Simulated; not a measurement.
# Calculations on Si₂H₆O

**1. Relaxation**

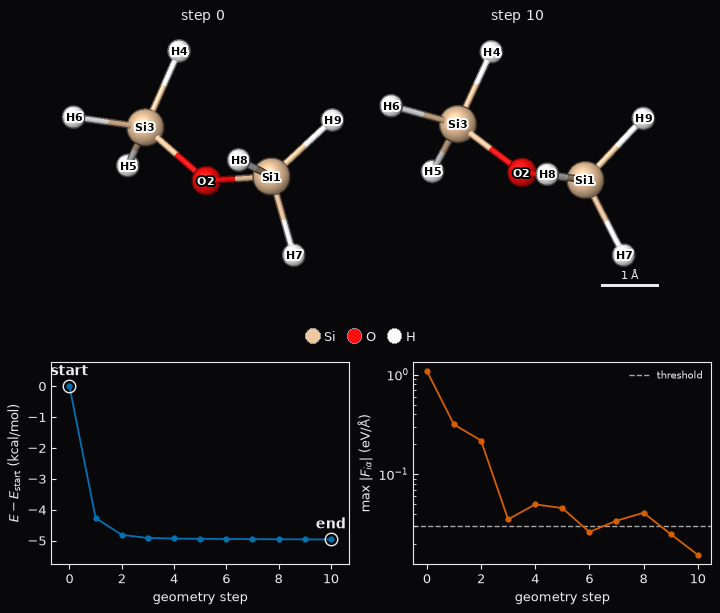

First and last geometry of a relaxation of Si$_{2}$H$_{6}$O, with the history of the run. A ball-and-stick model, seen from a free direction.

The run was meant to prepare an end point of a later path (reaction) calculation, from a guessed geometry; whether the relaxed structure still is that end point isn't judged here.

These are results of an electronic-structure code, RKS B3LYP-D4/def2-SVP, not measurements.

The input:
```yaml
crystal:
  periodic: [false, false, false]
  atoms:
    - { symbol: Si, position_ang: [0.339641, 0.042388, -0.190832] }
    - { symbol: O, position_ang: [0.435338, -0.167958, 1.4541] }
    - { symbol: Si, position_ang: [-0.500727, -0.464532, 2.794999] }
    - { symbol: H, position_ang: [-1.594171, -1.42562, 2.457912] }
    - { symbol: H, position_ang: [0.359664, -1.048268, 3.858177] }
    - { symbol: H, position_ang: [-1.111495, 0.800394, 3.298704] }
    - { symbol: H, position_ang: [1.784108, 0.090935, -0.337118] }
    - { symbol: H, position_ang: [-0.35708, 1.300829, -0.582511] }
    - { symbol: H, position_ang: [-0.313676, -1.108867, -0.877132] }
basis:
  gaussian: { orbitals: def2-SVP }
hamiltonian:
  xc: b3lyp
  dispersion: d4
relax:
  f_tol: 0.03
  max_steps: 50
```

Run as
```bash
dft run input.yaml --threads 1 --pin off --max-ram 2048MiB --backend cpu --events-out ev --progress --plain --runs-dir out
```

**What do the curves and the structures tell?**

It converged. H7 moves most after the best rigid fit: 0.29 Å. Largest moves by element: H 0.29 Å, O 0.15 Å, Si 0.08 Å. Among the contacts that change: Si1–H7 1.453 → 1.488 Å, O2–Si3 1.662 → 1.657 Å. Among the angles between lasting bonds that change: O2–Si1–H7 92.7° → 108.6°, Si1–O2–Si3 142.1° → 151.9°, H7–Si1–H9 114.5° → 109.3°. Over 10 geometry steps the energy falls by 4.96 kcal/mol. Largest force component: 1.1 eV/Å at the start, 0.016 eV/Å at the end.

```json
{"step": "0", "E − E(0), kcal/mol": "0.00", "largest force component, eV/Å": "1.0887"}
{"step": "1", "E − E(0), kcal/mol": "-4.27", "largest force component, eV/Å": "0.3159"}
{"step": "2", "E − E(0), kcal/mol": "-4.81", "largest force component, eV/Å": "0.2182"}
{"step": "3", "E − E(0), kcal/mol": "-4.91", "largest force component, eV/Å": "0.0353"}
{"step": "4", "E − E(0), kcal/mol": "-4.93", "largest force component, eV/Å": "0.0499"}
{"step": "5", "E − E(0), kcal/mol": "-4.94", "largest force component, eV/Å": "0.0458"}
{"step": "6", "E − E(0), kcal/mol": "-4.95", "largest force component, eV/Å": "0.0264"}
{"step": "7", "E − E(0), kcal/mol": "-4.95", "largest force component, eV/Å": "0.0342"}
{"step": "8", "E − E(0), kcal/mol": "-4.95", "largest force component, eV/Å": "0.0411"}
{"step": "9", "E − E(0), kcal/mol": "-4.96", "largest force component, eV/Å": "0.0251"}
{"step": "10", "E − E(0), kcal/mol": "-4.96", "largest force component, eV/Å": "0.0156"}
```

**2. Relaxation**

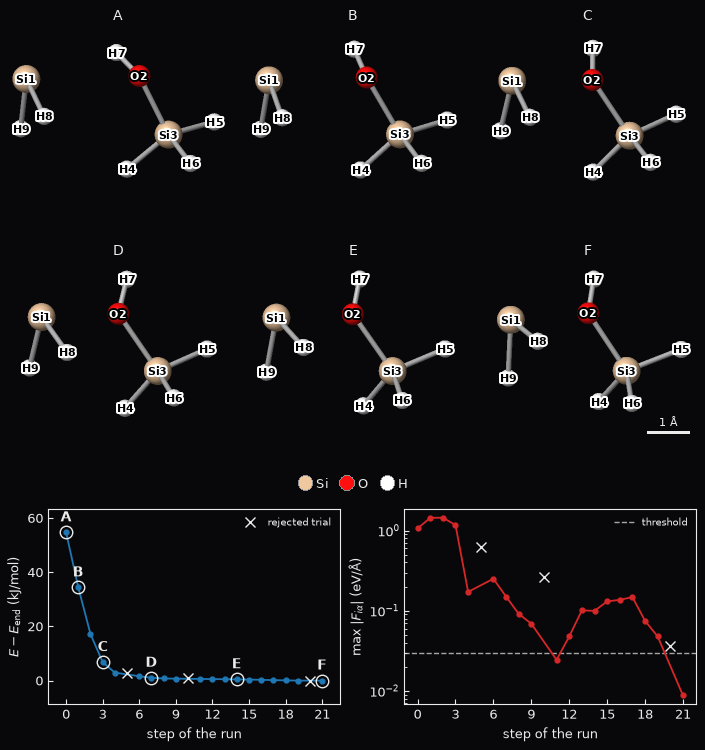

Frames of a relaxation of Si₂H₆O, marked on the history of the run. A ball-and-stick model, seen at a tilt.

The run was meant to prepare an end point of a later path (reaction) calculation, from a guessed geometry; whether the relaxed structure still is that end point isn't judged here.

Method: RKS B3LYP-D4/def2-SVP. Settings: no spin polarisation; force threshold 0.03 eV/Å; at most 50 steps.

### Describe the path.

The energy falls by 54.7 kJ/mol in 18 accepted moves (21 points after the start). Largest force component: 1.1 eV/Å at the start, 0.0088 eV/Å at the end. The line search rejected the trial steps at points 5, 10, 20 of the run, counted from 0. The forces were under the threshold at step 11 (counted from 0), but the run went on from there. H6 moves most after the best rigid fit: 0.71 Å. By element the largest moves are H 0.71 Å, O 0.54 Å, Si 0.41 Å. Among the contacts that change: Si1–O2 2.857 → 2.059 Å, Si1–Si3 3.955 → 3.307 Å, O2–Si3 1.690 → 1.722 Å, O2–H7 0.984 → 0.966 Å. Among the angles between lasting bonds that change: O2–Si3–H5 111.1° → 105.8°. Among other motions, groups turn about O2–Si3 by about 40°. The run took 24 s on 1 thread of AMD EPYC 9R45 96-Core Processor (Zen 5), with other jobs on the host, peak memory 0.16 GiB. From step 0 to 1: Si and O atoms move most (0.19 Å), energy −20.3 kJ/mol. From step 1 to 3: H8 moves most (0.33 Å), energy −27.6 kJ/mol. From step 3 to 7: H8 moves most (0.19 Å), energy −5.78 kJ/mol. From step 7 to 14: H4 moves most (0.19 Å), energy −0.57 kJ/mol. From step 14 to 21: H9 moves most (0.23 Å), energy −0.46 kJ/mol.

```tsv
step	E − E(0), kJ/mol	largest force component, eV/Å	note
0	0.00	1.0642	
1	-20.31	1.4394	
2	-37.50	1.4507	
3	-47.88	1.1735	
4	-51.75	0.1720	
5	-51.74	0.6186	rejected
6	-53.07	0.2507	
7	-53.66	0.1505	
8	-53.90	0.0915	
9	-53.98	0.0690	
10	-53.86	0.2651	rejected
11	-54.09	0.0244	
12	-54.12	0.0478	
13	-54.17	0.1010	
14	-54.23	0.0997	
15	-54.31	0.1309	
16	-54.40	0.1368	
17	-54.51	0.1481	
18	-54.61	0.0748	
19	-54.68	0.0478	
20	-54.67	0.0364	rejected
21	-54.70	0.0088
```

Limits of the set-up: the start holds two separate molecules, 2.7 Å apart at their closest, whose relative position is a soft coordinate.

**3. Path**

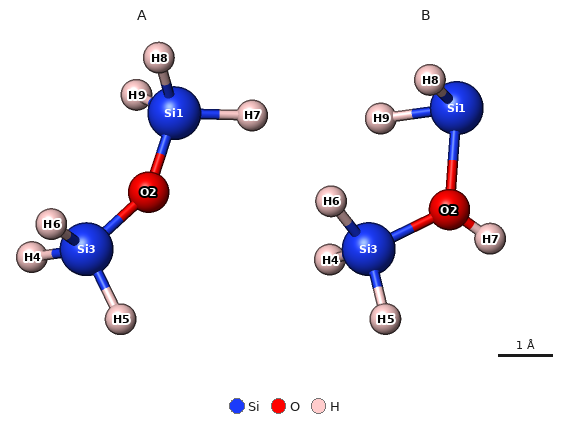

The two relaxed end points of a path for Si₂H₆O. A ball-and-stick model, seen from a free direction.

Computed with an electronic-structure code, RKS B3LYP-D4/def2-SVP.

Set-up: 7 movable images; climbing image; force threshold 0.05 eV/Å; iteration limit 60.

Start:
```xyz
9

Si    0.4025    0.0546   -0.1811
O     0.3090   -0.2522    1.4447
Si   -0.5526   -0.4988    2.8388
H    -1.5291   -1.6133    2.6557
H     0.3985   -0.8507    3.9287
H    -1.2970    0.7401    3.2137
H     1.8290   -0.0250   -0.5977
H    -0.1270    1.4173   -0.4816
H    -0.3918   -0.9528   -0.9450
```

End:
```xyz
9

Si    0.1467    0.1383   -0.7484
O     0.7933   -0.2188    1.1732
Si   -0.3119   -0.5049    2.4626
H    -1.0393   -1.7746    2.2253
H     0.5214   -0.6098    3.6946
H    -1.2075    0.6692    2.4993
H     1.6819   -0.5968    1.2096
H    -0.3862    1.4989   -0.2864
H    -1.1568   -0.5820   -0.3535
```

What barrier does the band find between them, and by what path?

Answer. The highest point, image 5, lies 3.40 eV above the start and 0.89 eV above the end; the end is at +2.51 eV relative to the start. A hydrogen atom shifts from one atom to another. Breaking: Si1–H7 (1.49 → 1.66 at the top → 2.59 Å). Forming: O2–H7 (2.56 → 1.24 at the top → 0.97 Å). The band converged in 21 iterations. The largest component of the band force went from 4.9 to 0.041 eV/Å. The climbing image converged on the top of the path. Its vibrational analysis gives one imaginary mode (1519i cm⁻¹), as a transition state must have.

Energies of the converged images:

| image | path (Å) | E (eV) |
| --- | --- | --- |
| 0 | 0.00 | 0.000 |
| 1 | 0.70 | 0.005 |
| 2 | 1.40 | 0.011 |
| 3 | 2.10 | 0.035 |
| 4 | 2.80 | 1.124 |
| 5 | 3.50 | 3.400 |
| 6 | 4.11 | 2.673 |
| 7 | 4.72 | 2.531 |
| 8 | 5.34 | 2.508 |

The geometry at the top of the path:

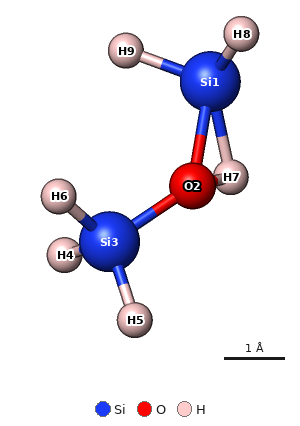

Cost: 2.7 min on 1 thread of AMD EPYC 9R45 96-Core Processor (Zen 5) (shared host), peak memory 0.17 GiB.
